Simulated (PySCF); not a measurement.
## Electronic structure of C3H7BOSi (SMILES C=C1COB[SiH2]1) in real space

```json
{"atom": "C", "x (Å)": "-1.9805", "y (Å)": "-0.0366", "z (Å)": "0.0280"}
{"atom": "C", "x (Å)": "-0.6577", "y (Å)": "-0.0321", "z (Å)": "0.0070"}
{"atom": "C", "x (Å)": "0.1365", "y (Å)": "-1.3069", "z (Å)": "-0.1238"}
{"atom": "O", "x (Å)": "1.5363", "y (Å)": "-1.0867", "z (Å)": "-0.1293"}
{"atom": "B", "x (Å)": "2.0213", "y (Å)": "0.1453", "z (Å)": "-0.0220"}
{"atom": "Si", "x (Å)": "0.5465", "y (Å)": "1.4405", "z (Å)": "0.1240"}
{"atom": "H", "x (Å)": "-2.5362", "y (Å)": "0.8803", "z (Å)": "0.1223"}
{"atom": "H", "x (Å)": "-2.5662", "y (Å)": "-0.9429", "z (Å)": "-0.0468"}
{"atom": "H", "x (Å)": "-0.0803", "y (Å)": "-1.9894", "z (Å)": "0.7081"}
{"atom": "H", "x (Å)": "-0.1132", "y (Å)": "-1.8298", "z (Å)": "-1.0560"}
{"atom": "H", "x (Å)": "3.1921", "y (Å)": "0.2213", "z (Å)": "-0.0381"}
{"atom": "H", "x (Å)": "0.2655", "y (Å)": "2.1608", "z (Å)": "1.3769"}
{"atom": "H", "x (Å)": "0.2315", "y (Å)": "2.3766", "z (Å)": "-0.9682"}
```

Geometry: GFN2-xTB.

The calculation used PySCF, PBE0/pcSseg-1, SCF density, gas phase, non-relativistic.

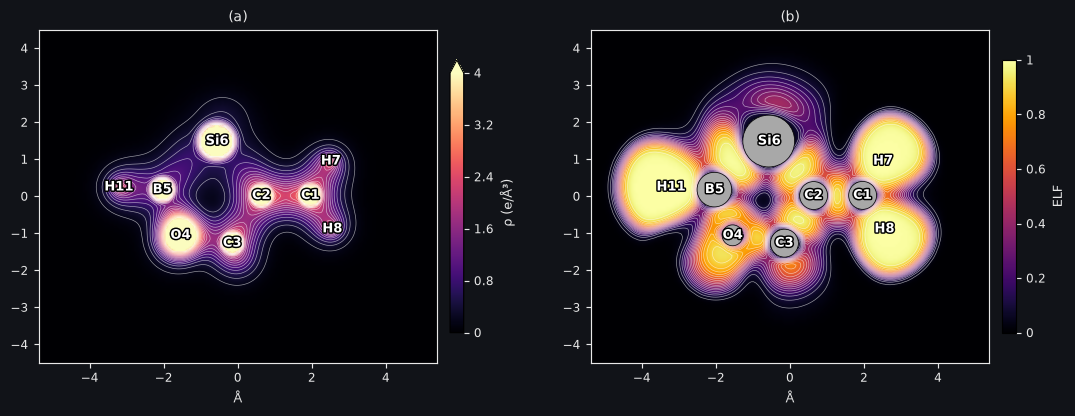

Figure 1. (a) total electron density; (b) ELF on the plane of atoms C1, C2 and Si6. Grey discs cover the atomic cores in the ELF map.

### Interpret the plot.

- The plane passes through C, O, B, Si and H nuclei.
- C–C (1.32 Å): the density is about 2.3 e/Å³ at the midpoint; the ELF peaks at about 0.95 between the atoms: a short, multiple covalent bond.
- B–O (1.33 Å): ρ is about 2.3 e/Å³ halfway; the ELF peaks at about 0.90 between the atoms (a polar covalent bond).
- C–O (1.42 Å): the density is about 2 e/Å³ at the midpoint, with its minimum of 1.7 e/Å³ about 0.5 Å from C; the ELF peaks at about 0.90 between the atoms (a polar covalent bond).
- C–Si (1.91 Å): ρ is about 0.89 e/Å³ halfway; the ELF peaks at about 0.95 between the atoms: a covalent bond.
- Si–B (1.97 Å): ρ is about 0.83 e/Å³ halfway; the ELF peaks at about 1 between the atoms; a shared electron pair.
- The ELF also peaks beside O4, away from the bonds: lone-pair regions.

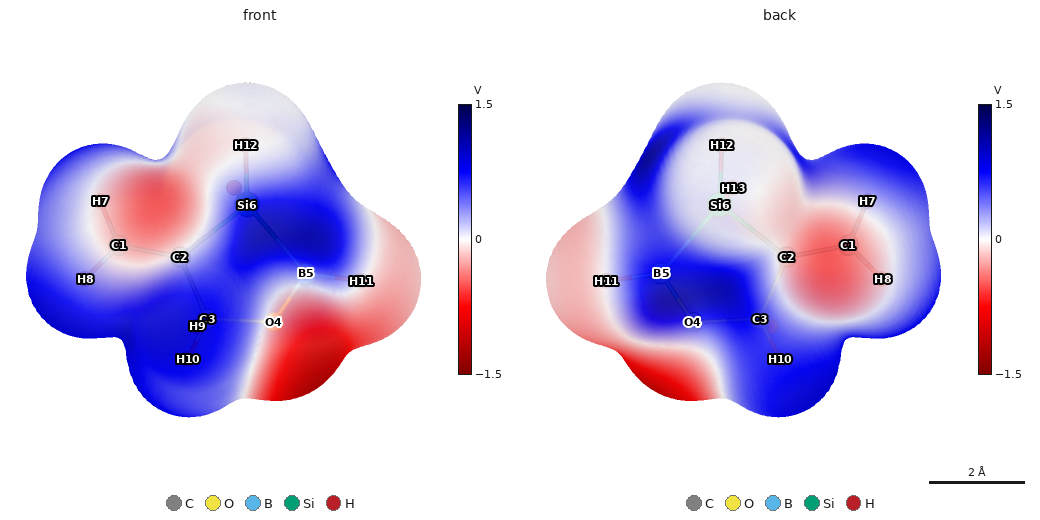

Figure 2. The electrostatic potential painted on the density surface at 0.002 e/bohr³, seen from the front and from behind; the colour scale runs from red (negative) to blue (positive).

### Which sites attract a positive test charge, and which a negative one?

A positive charge is drawn to the negative regions and a negative charge to the positive ones. The most negative region (about −1.2 V, or −28 kcal/mol for a unit charge) lies over O4, the most positive (about +1.1 V, or +25 kcal/mol for a unit charge) over B5 and Si6. O4 is a likely acceptor of a hydrogen bond.

Run time: the PBE0/pcSseg-1 NMR shielding run behind this (13 atoms in its input) needed 23 s of wall time on one thread of Arm Neoverse V2, with a peak memory of 0.69 GiB. The host was shared with other jobs, which can slow a run.
